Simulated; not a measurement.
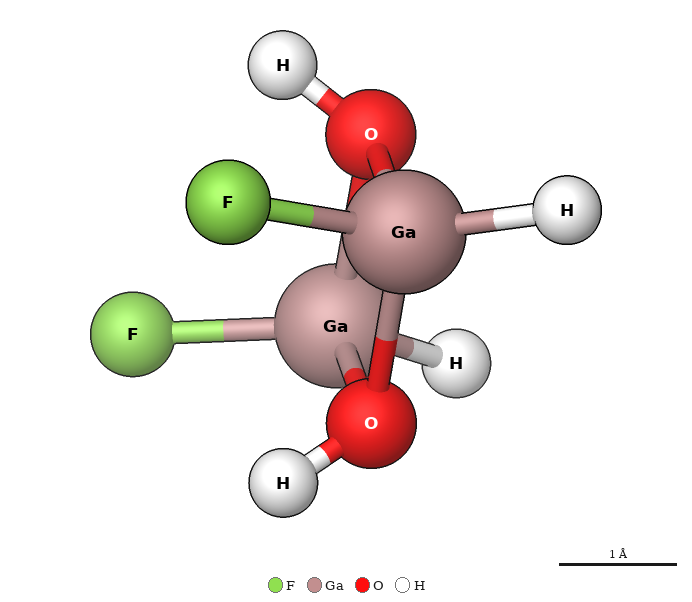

The structure as it stands in the input.

The calculation was set up as follows.

```yaml
crystal:
  periodic: [false, false, false]
  atoms:
    - {symbol: F, position_ang: [0.353584, -0.912295, -2.291575]}
    - {symbol: Ga, position_ang: [1.129116, -0.584023, -0.743419]}
    - {symbol: O, position_ang: [-0.162614, -1.162974, 0.589399]}
    - {symbol: Ga, position_ang: [-0.797417, 0.608530, 1.078179]}
    - {symbol: F, position_ang: [-2.355893, 0.765063, 0.270312]}
    - {symbol: O, position_ang: [0.504847, 1.188326, -0.244053]}
    - {symbol: H, position_ang: [2.607736, -0.896796, -0.440926]}
    - {symbol: H, position_ang: [-0.853886, -1.727198, 0.227669]}
    - {symbol: H, position_ang: [-0.536253, 1.049406, 2.531817]}
    - {symbol: H, position_ang: [0.110780, 1.671950, -0.977414]}
basis:
  gaussian: {orbitals: def2-SVP}
hamiltonian: {xc: {name: PBE}}
correlation: {method: rpa}
md: {timestep: 1 fs, n_steps: 50, ensemble: nvt_langevin, temperature: 700, initial_velocities: maxwell_boltzmann, friction: 0.01, seed: 395}
```

It was started with:

```sh
dft run in.yaml --threads 4 --pin off --events-out ev --progress --plain --max-ram 11315MiB
```

Result:

```
Error: forces are implemented only for Hartree–Fock and Kohn–Sham states of molecules, for MP2, coupled cluster and FCI on these and for active spaces without a correction or with SC-NEVPT2: ask for no forces
```

The input was rejected before any iteration.

Timing: the run behind this (10 atoms in its input) lasted 0.05 s of wall time on 4 threads of Intel Xeon 6975P-C. The host was shared with other jobs. The program was a development build.
